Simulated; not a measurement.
## Electronic structure of AlF2H···H3Si (doublet) in real space

```yaml
atoms:
  - { symbol: Al, position_ang: [-0.0004, 0.0004, -0.2770] }
  - { symbol: H, position_ang: [0.0002, 0.0003, 1.2956] }
  - { symbol: F, position_ang: [1.4674, -0.0001, -1.1271] }
  - { symbol: F, position_ang: [-1.4688, -0.0001, -1.1260] }
  - { symbol: Si, position_ang: [0.0017, -0.0004, 3.9561] }
  - { symbol: H, position_ang: [-0.7843, -1.2211, 4.3786] }
  - { symbol: H, position_ang: [1.4498, -0.0685, 4.3846] }
  - { symbol: H, position_ang: [-0.6656, 1.2895, 4.3776] }
```

The calculation used an electronic-structure code, UKS PBE-D4/cc-pVDZ.

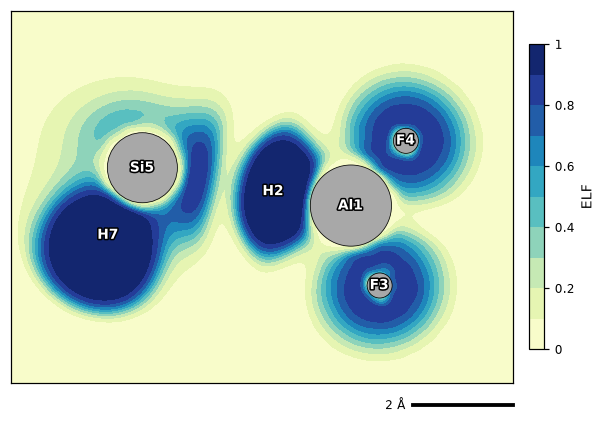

Figure 1. Electron localisation function on the plane of atoms F3, Al1 and F4. Grey discs cover the atomic cores.

Q: What do the fields say about this system?

A: The section cuts through Al, H, F and Si sites.
Si5···H2 (2.66 Å): the ELF climbs to about 1 towards the hydrogen, whose own shell it is.
Al–F (1.70 Å): the ELF peaks at about 0.85 in the valence shell of F, 0.6 Å from its nucleus, and is about 0.25 at the midpoint.
Si–H (1.51 Å): the ELF climbs to about 1 towards the hydrogen.
Al–H (1.57 Å): the ELF climbs to about 1 towards the hydrogen.
The ELF also peaks beside F3 and F4, away from the bonds: non-bonding electrons, paired or unpaired.

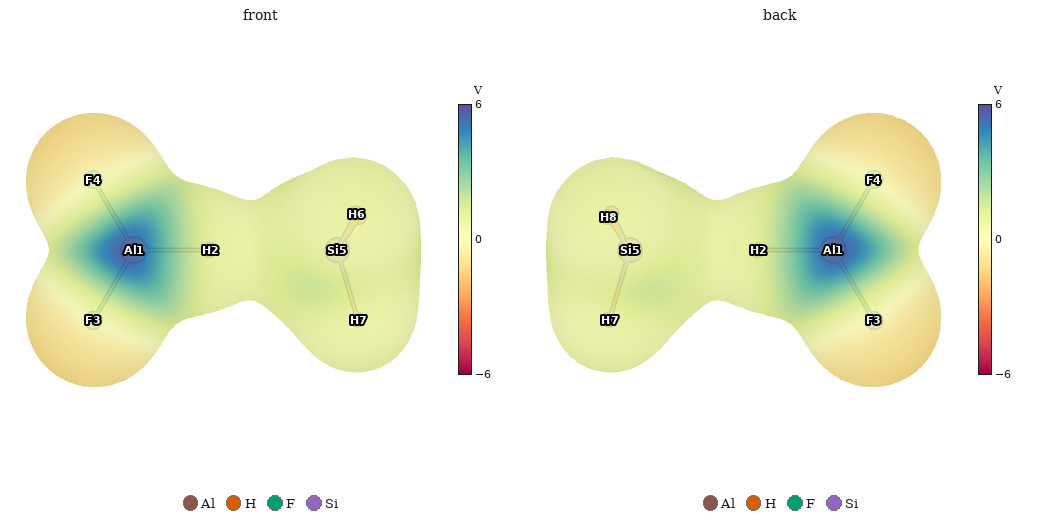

Figure 2. The electrostatic potential painted on the density surface at 0.004 e/bohr³, seen from the front and from behind; the colour scale runs from red (negative) to blue (positive).

Q: Where is the surface potential most negative and most positive?

A: The most negative region (about −1.2 V, or −28 kcal/mol for a unit charge) lies over F3 and F4, the most positive (about +5.3 V, or +122 kcal/mol for a unit charge) over Al1.

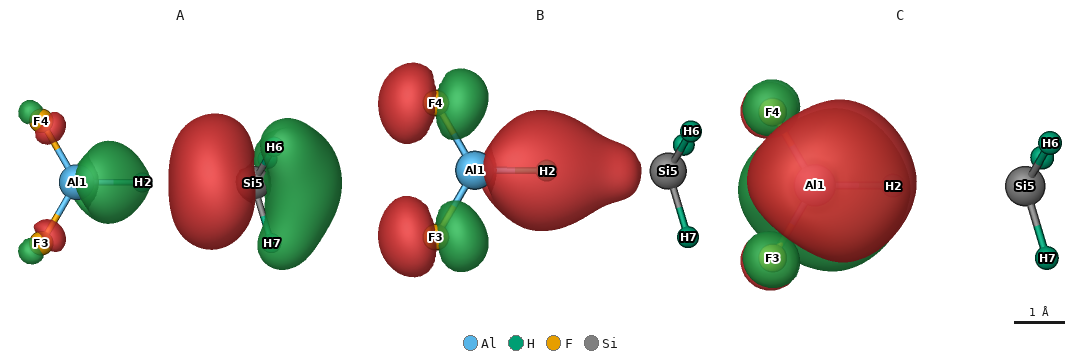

Figure 3. Three frontier orbitals at ±0.08 Å⁻³ᐟ² (green and red are the two phases), in no order.

Q: Order the three orbitals by energy and name them. All are α orbitals.

A: B is the HOMO−1 (α) (−8.71 eV). By Hirshfeld shares it lies mainly on H2 (about 30 %), F3 (about 20 %), F4 (about 20 %) and Al1 (about 20 %). A is the HOMO (α) (−5.07 eV). Its weight (Hirshfeld) is mainly on Si5 (about 70 %) and Al1 (about 10 %). C is the LUMO (α) (−1.86 eV). It lies mainly on Al1 (about 75 %), H2 (about 5 %), F3 (about 5 %) and F4 (about 5 %).

Q: What is the gap between the highest occupied and lowest empty α orbitals?

A: 3.21 eV between the orbital energies.

Timing: the PBE-D4/cc-pVDZ relaxation behind this (8 atoms in its input) needed 12 s of wall time on 2 threads of Arm Neoverse V2, with a peak memory of 0.14 GiB. The command was `dft run input.yaml --threads 2 --pin off --max-ram 3072MiB --backend cpu --events-out ev --progress --plain --runs-dir out`. The host was shared, and the program was a development build.
